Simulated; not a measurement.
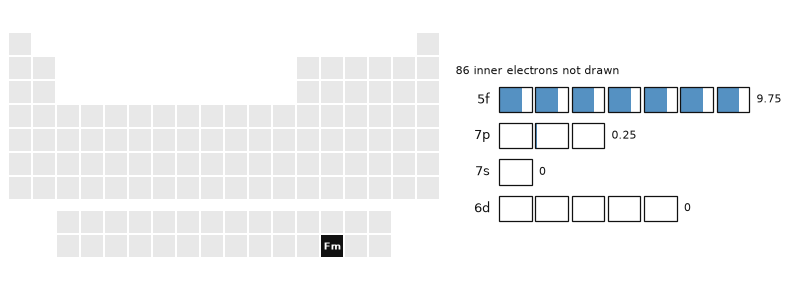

Figure 1. Left, the place of fermium in the periodic table; right, the outer shells as the input fills them: a box for each of the 2l + 1 orbitals, shaded by the share of the shell that is filled, with the electron count at the right.

Run report: Fm⁴⁺, atomic calculation

Fm⁴⁺ (Z = 100, 96 electrons) in the configuration [Rn] 5f9.75 7p0.25 (5f: 7 up, 2.75 down, 7p: 0.25 up, 0 down). Computed at this level: scalar-relativistic Kohn-Sham, exchange-only PBE, spin-polarised, spherical densities, point nucleus (the in-house radial solver).

## Key numbers

| quantity | value |
| --- | --- |
| outcome | converged |
| total energy | −34723.9907 hartree |
| kinetic energy | 42686.7798 hartree |
| electron–nucleus energy | −89449.1936 hartree |
| Hartree energy | 12581.2789 hartree |
| exchange–correlation energy | −542.855829 hartree |
| radius at density 0.001 e/bohr³ | 3.46 bohr |
| SCF iterations | 15 |
| hardware | 1 thread of Arm Neoverse N1, 77 GiB of memory available, shared host |
| wall time | 0.52 s |

## Input
```
Z 100
configuration [Rn] 5f9.75 7p0.25 7s0 6d0
relativity scalar-relativistic
functional pbe,
spin polarised
nucleus point
c 137.035999084
```

Energies in input and log are in hartree, lengths in bohr.

The run was one of a batch that the task file lists, launched with:
```bash
python <driver script> task.json out
```

## Output
```
1s      1   1.0000       -5256.82817470
2s      1   1.0000       -1017.21129748
2p      1   3.0000        -815.63825703
3s      1   1.0000        -264.80912015
3p      1   3.0000        -209.99246445
3d      1   5.0000        -168.94516113
4s      1   1.0000         -71.94609152
4p      1   3.0000         -54.13178079
4d      1   5.0000         -38.49607196
4f      1   7.0000         -22.68766931
5s      1   1.0000         -17.96148826
5p      1   3.0000         -12.25688720
5d      1   5.0000          -6.89298097
5f      1   7.0000          -1.96992451
6s      1   1.0000          -3.93779512
6p      1   3.0000          -2.52467695
7p      1   0.2500          -0.96295025
7s      1   0.0000          -1.28838305
6d      1   0.0000          -1.32156705
1s      2   1.0000       -5256.82814047
2s      2   1.0000       -1017.21045055
2p      2   3.0000        -815.63732750
3s      2   1.0000        -264.78419331
3p      2   3.0000        -209.96570498
3d      2   5.0000        -168.92399202
4s      2   1.0000         -71.92995679
4p      2   3.0000         -54.11844550
4d      2   5.0000         -38.48093997
4f      2   7.0000         -22.66341656
5s      2   1.0000         -17.88343012
5p      2   3.0000         -12.15737310
5d      2   5.0000          -6.77868732
5f      2   2.7500          -1.85821471
6s      2   1.0000          -3.84037137
6p      2   3.0000          -2.45544289
7p      2   0.0000          -0.92805007
7s      2   0.0000          -1.25794316
6d      2   0.0000          -1.28374871
Etot -34723.990664737656
Ekin 42686.77983776451
Encl -89449.19358272385
Eh 12581.278909266883
Exc -542.855829045197
err 7.140120187405926e-09
it 15
```

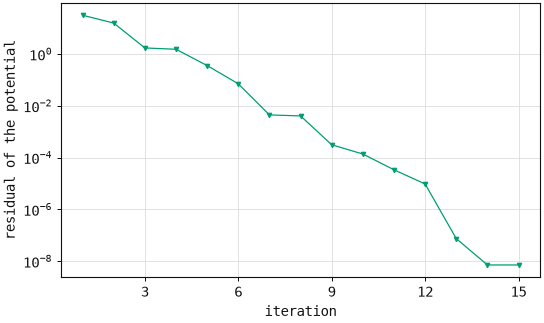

Figure 2. Convergence: residual of the potential against the iteration. The residual falls almost steadily, with no more than small rises or pauses. It goes from 31 to 7.1×10⁻⁹ in 15 steps.

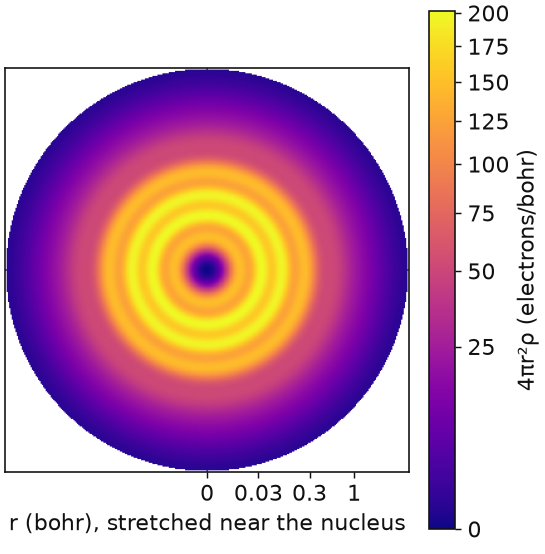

Figure 3. The radial density 4πr²ρ as a disc about the nucleus, with the radius drawn as r to the power 0.3. There are 4 maxima, at r = 0.00712, 0.0373, 0.106 and 0.255 bohr, parted by minima at 0.0150, 0.0659 and 0.183 bohr, inside which lie 1.8, 10.7 and 30.2 electrons. The configuration has 7 principal shells, so not every shell has a maximum of its own.

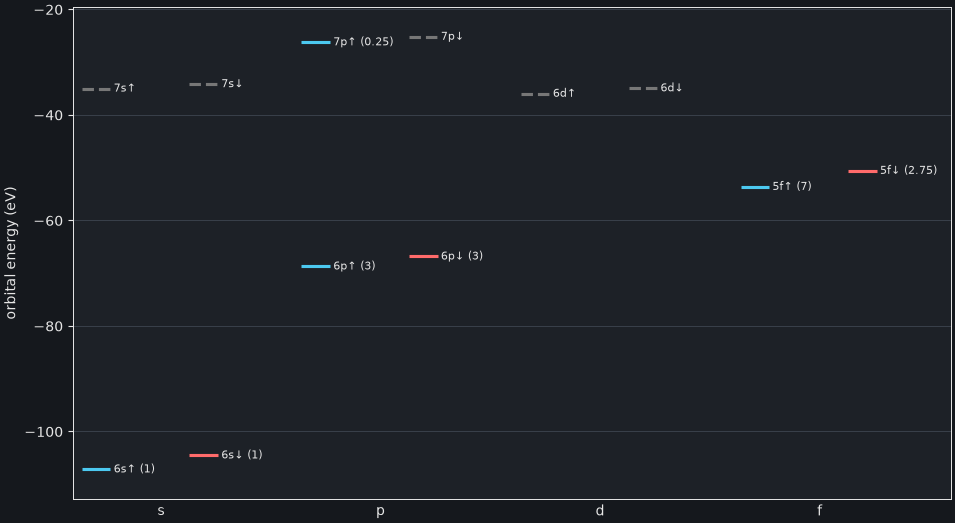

Figure 4. The outer levels are drawn by angular momentum (occupations in brackets, up spins at the left of each column and down spins at the right, empty levels dashed). The highest occupied level is 7p up at −26.2 eV. The highest 5 occupied levels, from the top down, are 7p up (−26.2 eV), 5f down (−50.6 eV), 5f up (−53.6 eV), 6p down (−66.8 eV), 6p up (−68.7 eV). The lowest empty level drawn is 6d up at −36.0 eV, below the highest occupied one, so this filling isn't the aufbau one. The largest exchange splitting (down less up) among the shells drawn in both spins is that of 5f, 3.04 eV. The order isn't aufbau: the empty 6d up, 7s up and 6d down levels lie under the highest occupied one.

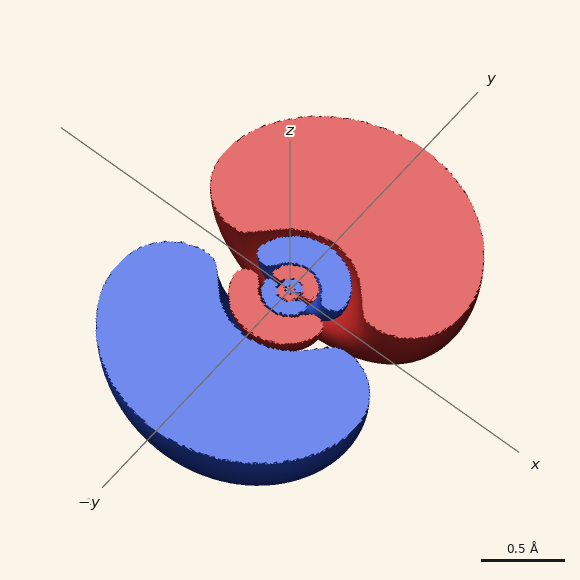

Figure 5. One occupied orbital of up spin is shown. The surface of constant |ψ| that holds about 90 % of the electron is drawn, red where ψ is positive and blue where it is negative, with the half in front of the xy plane cut away and the cut face painted. The radial function comes from the spherical calculation and is multiplied by a real spherical harmonic; the overall sign is chosen so that the largest lobe of P(r) is positive; at the scalar-relativistic level it is the large component. It is 6p(y) of up spin. It has the nodal plane xz and 4 radial nodes, at r = 0.0532, 0.151, 0.342 and 0.756 bohr; only the outer 3 can be made out at this scale. The outermost maximum of P² lies at 1.35 bohr, ⟨r⟩ = 1.49 bohr, 90 % of the charge lies within 2.14 bohr, and the eigenvalue is −68.7 eV, with 3 electrons in the shell for this spin.

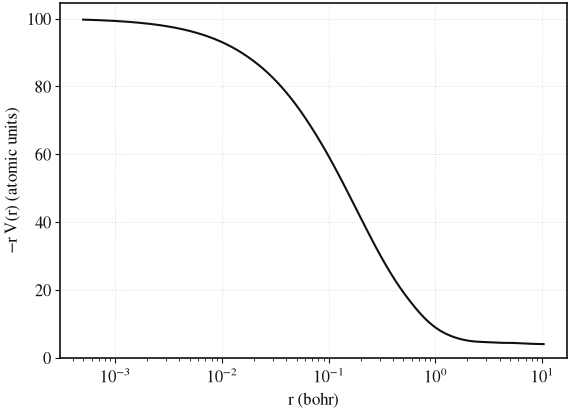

Figure 6. The screened charge −r V(r) of the Kohn-Sham potential of spin up. Close to the nucleus it reaches 99.7, near the nuclear charge 100. It falls through 52, midway between the nuclear and the ionic charge, at r = 0.13 bohr, and stands at 4.02 at the end of the plot (r = 10 bohr); the net charge is +4. The exact potential would level off one unit above the net charge.
